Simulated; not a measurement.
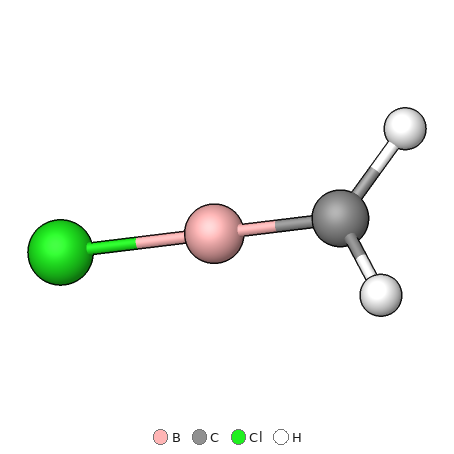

Harmonic vibrations computed with RKS PBE0-D4/def2-TZVP at a stationary point of the same level.

**Is this a minimum or a saddle point?**

A minimum: no imaginary frequency, and the lowest mode lies at 273 cm⁻¹.

**List the wavenumbers.**

9 modes: 273, 329, 677, 678, 709, 1313, 1669, 3168, 3243 cm⁻¹.

The PBE0-D4/def2-TZVP vibrational analysis behind this (5 atoms in its input) took 16 s (wall time) on 4 threads of Arm Neoverse V1. The host was shared with other jobs. The program was a development build.
